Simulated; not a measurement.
Geometry relaxation, with input and output: AcS (part 3 of 3)

Continued. System: AcS (slab, 6 atoms in the cell). Method: DFT r2SCAN, scalar-relativistic, plane waves, PAW, no spin polarisation; cutoff 600 eV, 9×9×1 k-mesh, Gaussian smearing of 0.1 eV. It belongs to a series of runs on one base structure; here: (1 1 1) slab, atoms relaxed.

Geometry of the input (Å; fractional positions):
```
4.7924  0.0000  0.0000
-2.3962  4.1503  0.0000
0.0000  0.0000  23.8042
Ac 0.3333  0.6667  0.3151
S  0.6667  0.3333  0.3562
Ac 0.6667  0.3333  0.4795
S  0.0000  0.0000  0.5205
Ac 0.0000  0.0000  0.6438
S  0.3333  0.6667  0.6849
```

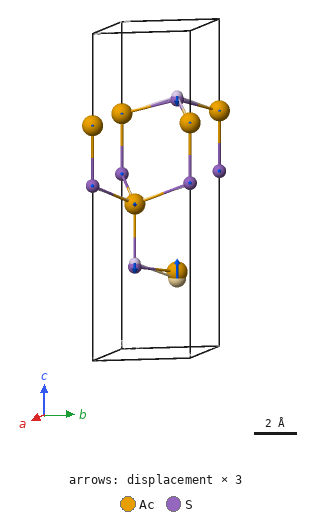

Start (faint) and end (solid) with the displacements as blue arrows, magnified 3 times (ball-and-stick view of the cell of the calculation, with the vacuum cut short, seen slightly off an axis). Ac1 moves most: 0.32 Å. Largest moves by element: Ac 0.32 Å, S 0.18 Å. The cell doesn't change. Among the contacts that change: Ac1–S2 2.935 → 2.808 Å, S2–Ac3 2.935 → 3.036 Å, Ac5–S6 2.935 → 2.875 Å, Ac3–S4 2.935 → 2.981 Å. Among the angles that change: Ac1–S2–Ac3 109.5° → 99.8°, Ac1–S2–Ac1 109.5° → 117.2°, S2–Ac1–S2 109.5° → 117.2°. After 5 geometry steps the energy has fallen by 37.7 meV per atom. The largest force component goes from 0.6 to 0.0048 eV/Å. (Atoms are counted from 1 in the order of the input.)

```
WARN: The output density's exchange-correlation potential varies sharply where the density is thin. Do not read a vacuum level from v_tot or v_xc, or from such a field of the output density. On a cell that repeats whose density bears no net charge and no dipole along the vacuum's axis use v_es (v_loc + v_h of the components); under efield.dipole_correction with no amplitude use v_es + v_field, which holds any external_charges[].barrier, or the levels of the report's work_function block, which leave it out; under a non-zero efield.amplitude the vacuum is tilted and has no level; on a cell that repeats and bears such a dipole with no correction it is tilted too, and efield.dipole_correction with no amplitude gives each side of its ramp a level where efield: is served; in a cell that repeats whose density bears a net charge (total_charge, or a fill off its count) it is curved and has none; of a slab under crystal.periodic whose density bears no net charge use v_es, which has a level on each side, short of where the two are joined; of another it falls or rises all the way out and has none; of a slab beside external_charges read slab_vacuum_level instead, which it has where they leave it neutral. The grid or the basis barely resolves most such structure, and the values can differ between equally converged runs; as a rule a tighter scf.convergence.dr2_threshold does not remove it. Where the density itself ripples (under the LDA too) a higher basis.ecutwfc lessens it. The files hold the spikes' plane waves up to the density's cutoff. Files: v_tot_of_output_density and the like, and their columns of v_z.tsv (output.write_potential); v_xc_of_output_density and the like, and their columns of v_comp_z.tsv (output.write_potential_components). Measured: with its Gaussian average of σ = 0.25 Å subtracted twice, the exchange-correlation potential is over 0.1 eV at 16743 of the grid points where the equally averaged density (valence and model cores) is under 1e-3 e/Å³, and 1.65 eV at the most among them, at an averaged density of 7.6e-8 e/Å³. The input density's (outcome.potential() and, of a run that writes arrays, v_tot and v_xc) is over 0.1 eV, so measured, at 5195 points of its own thin density, 1.42 eV at the most. See output.write_potential in the manual, Limitations
SCF converged after 2 iterations
Free energy (F): -50855.538064 eV
Harris-Foulkes:  -50855.538064 eV  (|F-HF|=2.42e-8)
Internal energy: -50855.512738 eV  (E = F + TS)
E sigma→0 (E₀):  -50855.525401 eV
Entropy (-TS):   -0.025326 eV (-4.221 meV/atom)
Fermi energy:    3.221681 eV
Dipole field:    D = -0.006076 V/Å  (p = -0.015898 e·Å, saw-weighted, corrected)
Work function:   Φ+ = 2.8929 eV   Φ− = 2.7482 eV
Levels:          The Fermi level and band energies are counted from a zero that moves with the ramp; work functions are not
--- Per-component energies (eV) ---
  E_band       = -2749.221020
  E_kinetic    = 1506.400987
  E_local      = -46582.492773  (includes V_loc(G=0)·N_el)
  E_nonlocal   = 1968.449239
  E_hartree    = 21335.123422
  E_xc         = -2086.554180
  E_vxc        = -1032.292030  (∫ρ·V_xc dr)
  E_paw        = -36848.277246  (= ΣΔE_a)
  E_vpaw       = -1340.766206  (= ΣTr[D̂ρ^β])
  E_aug_tail   = 0.001949  (compensation charges beyond the density's cutoff)
  E_vtau       = 61.358817  (kinetic-family band-sum trace: ∫τ·v_τ [+ j·A + Jᵃ·Aᵃ] dr)
  E_efield     = 0.000048  (sawtooth field / dipole correction)
  E_vefield    = -0.107820  (∫n·V_field dr)
  E_ewald      = 9851.190130
  E_core_change = 0.645687  (= ΣΔE_core)
  E_smearing   = -0.025326  (= −TS)
  E_closure    = -0.000000  (closes the sum)
  Σ components = -50855.538064   (vs F -50855.538064, Δ=0.00e0)
--- Forces (eV/Å), atoms counted from 1 ---
  atom   1  Ac     0.00000000    -0.00000000    -0.00336062
  atom   2  S      0.00000000     0.00000000    -0.00061424
  atom   3  Ac     0.00000000    -0.00000000     0.00283261
  atom   4  S      0.00000000     0.00000000    -0.00420943
  atom   5  Ac     0.00000000    -0.00000000     0.00480841
  atom   6  S     -0.00000000     0.00000000     0.00058328
  max |Σ_I F_I| component: 4.00e-5 eV/Å
--- Band table (eV; the first three rows and the last of 12) ---
  k-point 0: bands = ["-74.0728", "-74.0728", "-74.0660", "-74.0517", "-74.0517", "-73.9707", "-73.9707", "-73.9697", "-73.9374", "-73.9374", "-73.9114", "-73.9114", "-73.8871", "-73.8733", "-73.8733", "-34.2580", "-34.1953", "-34.1299", "-14.1427", "-13.8260", "-13.6155", "-13.6155", "-13.5236", "-13.5236", "-13.4878", "-13.4878", "-13.4358", "-11.4229", "-10.8750", "-10.4985", "-1.9842", "-1.9842", "-1.6669", "-1.5985", "-1.4225", "-1.4225", "-1.2143", "-1.2143", "-0.7513", "1.9301", "3.0598", "3.7563", "4.2813", "4.6557", "4.6557", "4.7826", "4.7826", "5.2453", "5.2453"]
  k-point 1: bands = ["-74.0728", "-74.0728", "-74.0660", "-74.0517", "-74.0517", "-73.9707", "-73.9707", "-73.9697", "-73.9374", "-73.9374", "-73.9114", "-73.9114", "-73.8871", "-73.8733", "-73.8733", "-34.2571", "-34.1944", "-34.1288", "-14.1634", "-13.9022", "-13.6682", "-13.6276", "-13.6032", "-13.5541", "-13.5332", "-13.4948", "-13.4146", "-11.2503", "-10.7819", "-10.4222", "-2.0483", "-1.8881", "-1.6810", "-1.6313", "-1.4201", "-1.3717", "-1.2151", "-1.1385", "-0.6906", "2.1207", "3.2517", "3.7777", "4.1326", "4.3943", "4.4990", "4.9005", "5.0002", "5.1519", "5.2701"]
  k-point 2: bands = ["-74.0728", "-74.0728", "-74.0660", "-74.0517", "-74.0517", "-73.9707", "-73.9707", "-73.9697", "-73.9374", "-73.9374", "-73.9114", "-73.9114", "-73.8871", "-73.8733", "-73.8733", "-34.2550", "-34.1919", "-34.1259", "-14.2856", "-14.0587", "-13.8501", "-13.6788", "-13.6577", "-13.6140", "-13.5572", "-13.5124", "-13.4104", "-10.8835", "-10.5825", "-10.2333", "-2.1453", "-1.7908", "-1.6367", "-1.6032", "-1.3791", "-1.2453", "-1.1860", "-0.9337", "-0.5700", "2.5010", "3.5116", "3.6888", "3.8913", "4.2403", "4.6146", "4.8112", "4.9448", "5.3613", "5.5301"]
  k-point 11: bands = ["-74.0728", "-74.0728", "-74.0660", "-74.0517", "-74.0517", "-73.9707", "-73.9707", "-73.9697", "-73.9374", "-73.9374", "-73.9114", "-73.9114", "-73.8871", "-73.8733", "-73.8733", "-34.2497", "-34.1860", "-34.1189", "-14.6724", "-14.2097", "-14.1894", "-13.8191", "-13.7117", "-13.6798", "-13.6520", "-13.6156", "-13.4161", "-10.2941", "-10.0658", "-9.7760", "-2.0432", "-1.8291", "-1.4236", "-1.2262", "-1.1911", "-0.9742", "-0.7856", "-0.4316", "-0.4123", "2.7150", "2.8784", "2.9574", "3.4633", "4.4176", "4.4379", "5.1045", "5.1564", "5.2484", "5.6714"]
--- Relaxed structure (6 steps of the walk, 6 accepted, 0 SCFs on fresh bases) ---
  F+E_penalty+E_count = -50855.53806392 eV   max|allowed force component| = 4.778e-3 eV/Å
  atoms:
    - { symbol: Ac, position: [0.3333333333333333, 0.6666666666666666, 0.3286993972042855] }
    - { symbol: S, position: [0.6666666666666666, 0.3333333333333333, 0.34875984100029067] }
    - { symbol: Ac, position: [0.6666666666666666, 0.3333333333333333, 0.47628208108801634] }
    - { symbol: S, position: [1.5216481220525979e-18, 1.3978413771185492e-34, 0.5229373630868771] }
    - { symbol: Ac, position: [9.182470340932196e-19, -3.222247245584711e-33, 0.6452760567644402] }
    - { symbol: S, position: [0.3333333333333333, 0.6666666666666666, 0.6780452608560905] }
```

### Trajectory as extended XYZ (Å, eV, eV/Å), 6 frames, from step=1 to step=6
```
6
Lattice="4.7924 0.0000 0.0000 -2.3962 4.1503 0.0000 0.0000 0.0000 23.8042" Properties=species:S:1:pos:R:3:forces:R:3 step=1 energy=-50855.31209
Ac    0.0000    2.7669    7.5000    0.0000   0.0000   0.5976
S     2.3962    1.3834    8.4782    0.0000   0.0000  -0.4941
Ac    2.3962    1.3834   11.4130    0.0000   0.0000  -0.2575
S     0.0000    0.0000   12.3912    0.0000   0.0000   0.1338
Ac    0.0000    0.0000   15.3259    0.0000   0.0000   0.4974
S     0.0000    2.7669   16.3042    0.0000   0.0000  -0.4779
6
Lattice="4.7924 0.0000 0.0000 -2.3962 4.1503 0.0000 0.0000 0.0000 23.8042" Properties=species:S:1:pos:R:3:forces:R:3 step=2 energy=-50855.49135
Ac    0.0000    2.7669    7.6949    0.0000   0.0000   0.2935
S     2.3962    1.3834    8.3858    0.0000   0.0000  -0.4251
Ac    2.3962    1.3834   11.3168    0.0000   0.0000   0.2180
S     0.0000    0.0000   12.4412    0.0000   0.0000   0.1842
Ac    0.0000    0.0000   15.4158    0.0000   0.0000  -0.3700
S     0.0000    2.7669   16.1581    0.0000   0.0000   0.0989
6
Lattice="4.7924 0.0000 0.0000 -2.3962 4.1503 0.0000 0.0000 0.0000 23.8042" Properties=species:S:1:pos:R:3:forces:R:3 step=3 energy=-50855.52337
Ac    0.0000    2.7669    7.8894    0.0000   0.0000  -0.1580
S     2.3962    1.3834    8.3254    0.0000   0.0000  -0.1574
Ac    2.3962    1.3834   11.2980    0.0000   0.0000   0.3127
S     0.0000    0.0000   12.4376    0.0000   0.0000   0.0782
Ac    0.0000    0.0000   15.3577    0.0000   0.0000  -0.1520
S     0.0000    2.7669   16.1045    0.0000   0.0000   0.0772
6
Lattice="4.7924 0.0000 0.0000 -2.3962 4.1503 0.0000 0.0000 0.0000 23.8042" Properties=species:S:1:pos:R:3:forces:R:3 step=4 energy=-50855.53242
Ac    0.0000    2.7669    7.8094    0.0000   0.0000   0.0471
S     2.3962    1.3834    8.2675    0.0000   0.0000   0.0889
Ac    2.3962    1.3834   11.3495    0.0000   0.0000  -0.1035
S     0.0000    0.0000   12.4867    0.0000   0.0000  -0.1495
Ac    0.0000    0.0000   15.3723    0.0000   0.0000   0.0552
S     0.0000    2.7669   16.1271    0.0000   0.0000   0.0592
6
Lattice="4.7924 0.0000 0.0000 -2.3962 4.1503 0.0000 0.0000 0.0000 23.8042" Properties=species:S:1:pos:R:3:forces:R:3 step=5 energy=-50855.53793
Ac    0.0000    2.7669    7.8256    0.0000   0.0000  -0.0052
S     2.3962    1.3834    8.3027    0.0000   0.0000  -0.0076
Ac    2.3962    1.3834   11.3347    0.0000   0.0000   0.0183
S     0.0000    0.0000   12.4529    0.0000   0.0000  -0.0282
Ac    0.0000    0.0000   15.3600    0.0000   0.0000   0.0147
S     0.0000    2.7669   16.1368    0.0000   0.0000   0.0080
6
Lattice="4.7924 0.0000 0.0000 -2.3962 4.1503 0.0000 0.0000 0.0000 23.8042" Properties=species:S:1:pos:R:3:forces:R:3 step=6 energy=-50855.53806
Ac    0.0000    2.7669    7.8244    0.0000   0.0000  -0.0034
S     2.3962    1.3834    8.3019    0.0000   0.0000  -0.0006
Ac    2.3962    1.3834   11.3375    0.0000   0.0000   0.0030
S     0.0000    0.0000   12.4481    0.0000   0.0000  -0.0042
Ac    0.0000    0.0000   15.3603    0.0000   0.0000   0.0048
S     0.0000    2.7669   16.1403    0.0000   0.0000   0.0005
```

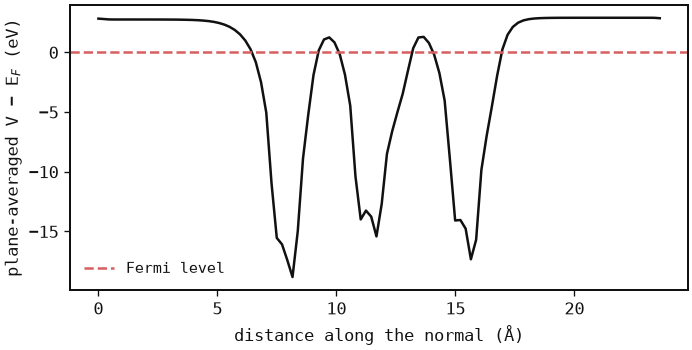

Plane average of the electrostatic potential energy of an electron across the cell, from the Fermi level. The vacuum level lies 2.89 eV above the Fermi level on the upper side and 2.75 eV on the lower.

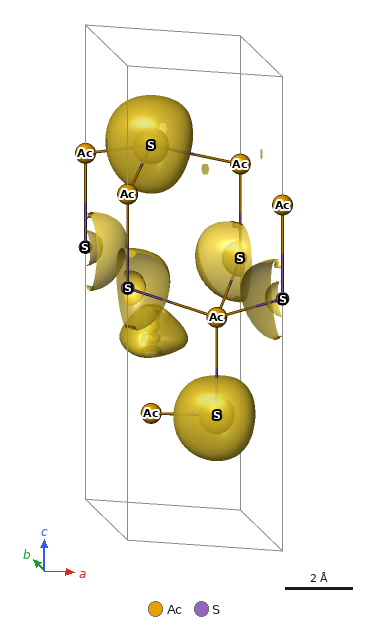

Isosurface of the ELF at 0.7 (yellow), seen slightly off an axis. Only the valence region is drawn (cores and ρ < 0.01 e/Å³ removed). Sticks mark near contacts. Counts are for one cell; the picture repeats the cell along the surface. Along the contacts the grid gives the following. Ac–S (2.81 Å): the ELF peaks at about 0.85 in the valence shell of S, 0.8 Å from its nucleus, and drops to about 0.25 between the two atoms; a polar contact without a shared pair, in a metal. Ac–S (2.87 Å): the ELF peaks at about 0.85 in the valence shell of S, 0.8 Å from its nucleus, and drops to about 0.25 between the two atoms (a polar contact without a shared pair, in a metal). In a PAW calculation such maps are meaningful between the atoms, not at the nuclei.

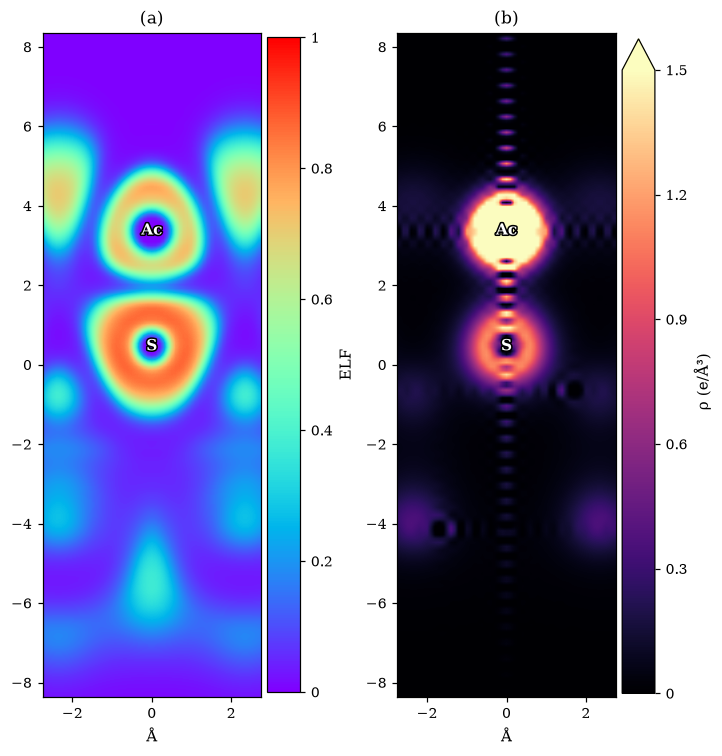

(a) electron localisation function; (b) valence electron density on the (100) plane of the calculation cell, a cut from vacuum to vacuum. The plane passes through S and Ac nuclei. The density dies away to nearly zero in the vacuum. The strong features right at Ac lie inside the PAW spheres (semicore, d or f shells) and say nothing about bonding.

Timing: the r2SCAN relaxation behind this (6 atoms in its input) needed 6.5 min (wall time) on 2 threads of Arm Neoverse V1, with a peak memory of 3.2 GiB. The command was `dft run input.yaml --threads 2 --pin off --max-ram 5632MiB --backend cpu --events-out ev --progress --plain --runs-dir out`. The host was shared, and the program was a development build.
